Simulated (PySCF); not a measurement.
# C6H10Si (SMILES C#C/C=C/[SiH](C)C): what the fields show

```xyz
17

C     4.1433    0.7201    1.1449
C     2.9420    0.6989    1.1811
C     1.5335    0.6664    1.2112
C     0.7904    0.0789    0.2698
Si   -1.0921    0.0143    0.2742
C    -1.7416    0.8627   -1.3015
C    -1.6465   -1.8068    0.2954
H     5.1920    0.7412    1.1175
H     1.0732    1.1561    2.0607
H     1.3169   -0.3923   -0.5532
H    -1.6008    0.7109    1.4690
H    -1.3744    0.3715   -2.1983
H    -2.8266    0.8425   -1.3393
H    -1.4297    1.9018   -1.3474
H    -2.7293   -1.8876    0.2867
H    -1.2853   -2.3192    1.1822
H    -1.2719   -2.3471   -0.5696
```

Geometry: GFN2-xTB.

Computed with PySCF 2.14.0, B3LYP/def2-SVPD, SCF density, gas phase.

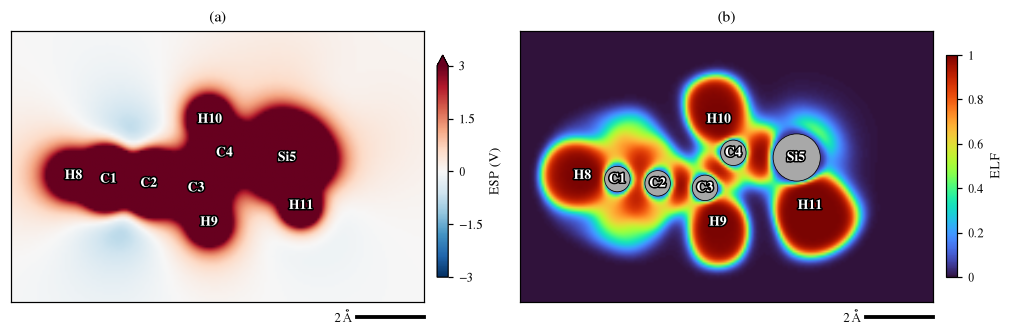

Figure 1. (a) molecular electrostatic potential; (b) ELF on the plane of atoms Si5, C4 and H10. Grey discs cover the atomic cores in the ELF map.

Read the bonding off the picture.

Answer. The section cuts through C, Si and H sites.
C–C (1.20 Å): the ELF peaks at about 0.85 between the atoms: a short, multiple covalent bond.
C–Si (1.88 Å): the ELF peaks at about 1 between the atoms; a shared electron pair.
C–H (1.05 Å): the ELF climbs to about 1 towards the hydrogen, as it does in any bond to H (an ordinary covalent bond to hydrogen).
C–C (1.34 Å): the ELF peaks at about 0.95 between the atoms; a multiple bond.
Si–H (1.47 Å): the ELF climbs to about 1 towards the hydrogen.
In this plane, outside the dense part of the molecule, the potential is most negative (−0.8 V) near C1.

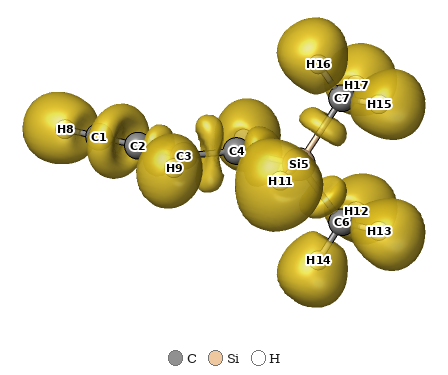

Figure 2. Isosurface of the ELF at 0.8 (yellow), seen at a tilt. Only the valence region is drawn (cores and ρ < 0.01 e/Å³ removed).

Identify the bonds, lone pairs and shells in this picture.

Answer. At this value the surface marks out three regions between bonded C–C atoms (shared pairs), three regions between bonded C–Si atoms (shared pairs) and ten regions around hydrogen nuclei.

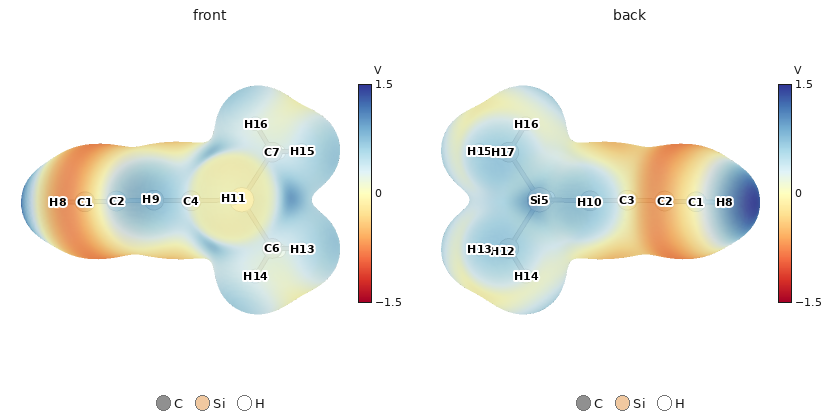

Figure 3. The molecular electrostatic potential painted on the density surface at 0.002 e/bohr³, seen from the front and from behind; the colour scale runs from red (negative) to blue (positive).

Describe the electrostatic potential map.

Answer. The most negative region (about −0.8 V) lies over C1 and C2, the most positive (about +1.4 V) over H8.

Timing: the TDDFT B3LYP/def2-SVPD run behind this (17 atoms in its input) needed 86 s on one thread of Arm Neoverse N1, with a peak memory of 0.88 GiB. The host was shared with other jobs, which can slow a run.
